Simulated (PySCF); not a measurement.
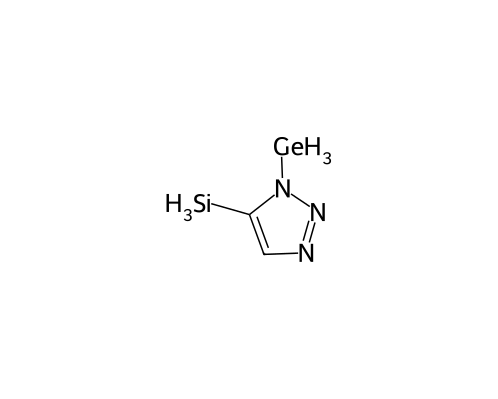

Question: Transcribe the drawing into SMILES.

Answer: [SiH3]c1cnn[n]1[GeH3]

Question: Give the formula, hydrogens included.

Answer: C2H7GeN3Si.

More results for the same structure follow; atom numbers are the same in all pictures, views and colours differ. Computed geometry: GFN2-xTB optimisation. No frequency run is at hand to confirm it as a minimum.

### Shape

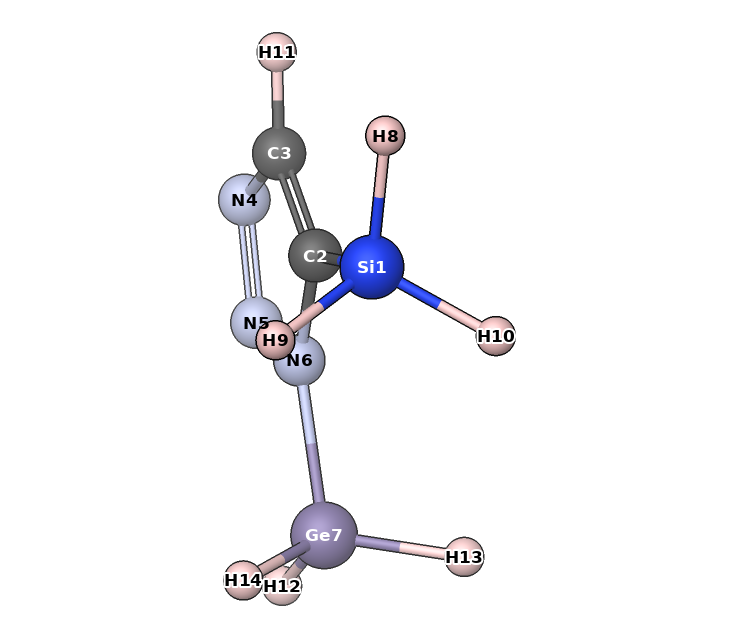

C2 lies behind Si1. The molecule seen a little off the Si1–C2 bond, Si1 in front. Atoms fade into the background with distance from the viewer. No frequency run is at hand to confirm it as a minimum.

Question: What is the torsion angle H8–Si1–C2–N6? The sign is positive where the front bond must turn clockwise to cover the back bond.

Answer: 177°, antiperiplanar (anti).

### Dipole moment

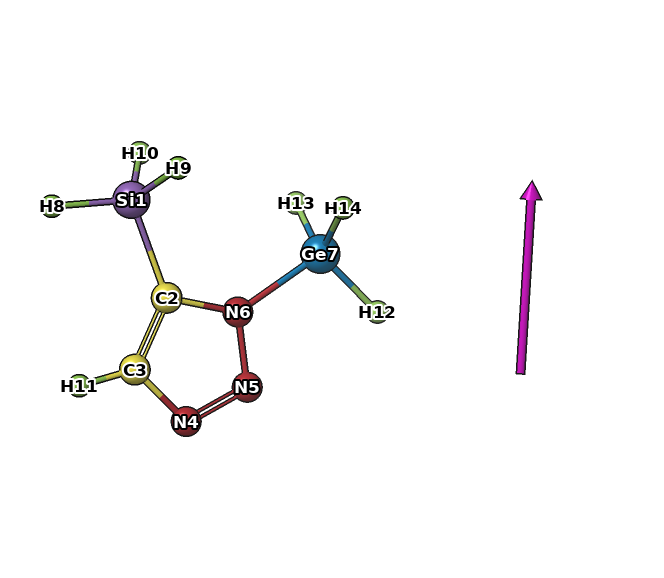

The arrow beside the molecule shows the direction of the dipole moment, from the negative to the positive end (its length means nothing). No frequency run is at hand to confirm it as a minimum. Properties computed with PBE0/def2-SVPD, gas phase (PySCF 2.14.0).

Question: How large is the dipole moment?

Answer: 4.09 D; it points from the side of N4 to the side of H9, H10 (the outermost atoms at the two ends).

### Polarisability

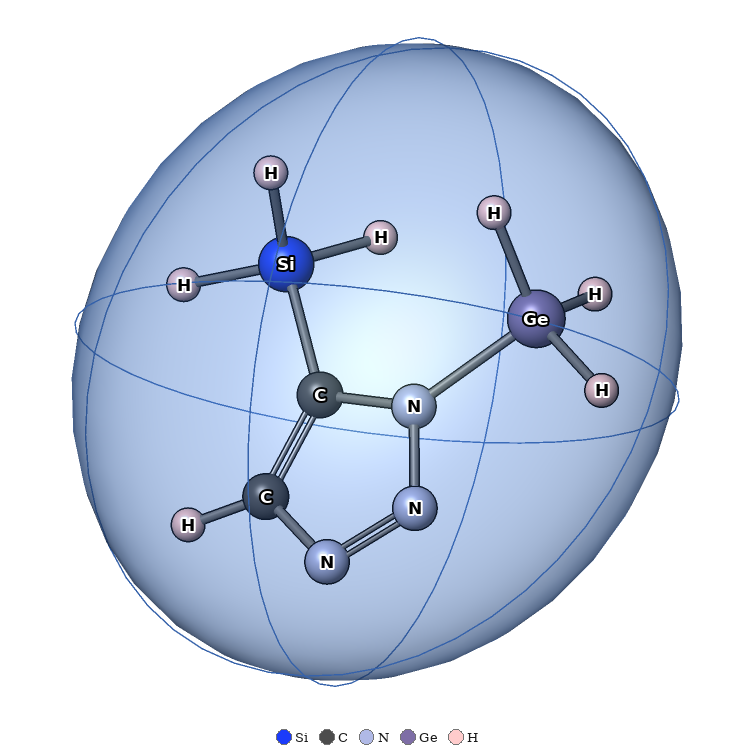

The ellipsoid shows the static dipole polarisability: its half-axes are proportional to the principal values. No frequency run is at hand to confirm it as a minimum. Computed with PBE0/def2-SVPD (PySCF 2.14.0).

Question: How large and how anisotropic is the polarisability?

Answer: Principal values 71.8, 107.8, 109.3 bohr³; mean 96.3 bohr³ (14.27 Å³); anisotropy 36.8 bohr³, so the longest axis is 1.52 times the shortest.

### Excitation

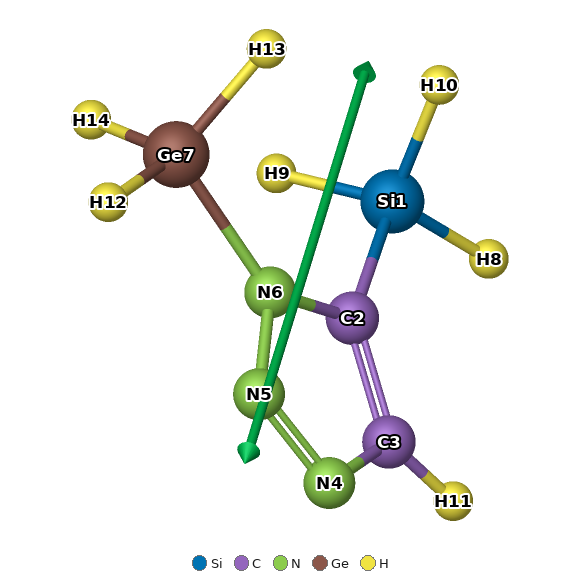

The double arrow shows the direction of the transition dipole to excited singlet state 2 (its length means nothing). No frequency run is at hand to confirm it as a minimum. Method: TDDFT PBE0/def2-SVPD, vertical, gas phase, core orbitals frozen in the response (PySCF 2.14.0).

Question: How is the transition polarised?

Answer: Nearly parallel to the Si1–C2 bond.

Question: Where does the transition lie, and how strong is it?

Answer: 6.21 eV (200 nm), oscillator strength 0.092, mainly HOMO → LUMO (weight 0.68); transition dipole 1.98 D.

The geometry is semi-empirical. Around Ge, Si such bond lengths and angles can be off by a tenth of an ångström or more and by several degrees, and values that hang on the shape move with them.

The TDDFT PBE0/def2-SVPD run behind this (14 atoms in its input) took 65 s on one thread of Arm Neoverse V1, with a peak memory of 0.86 GiB. The host was shared with other jobs, which can slow a run.
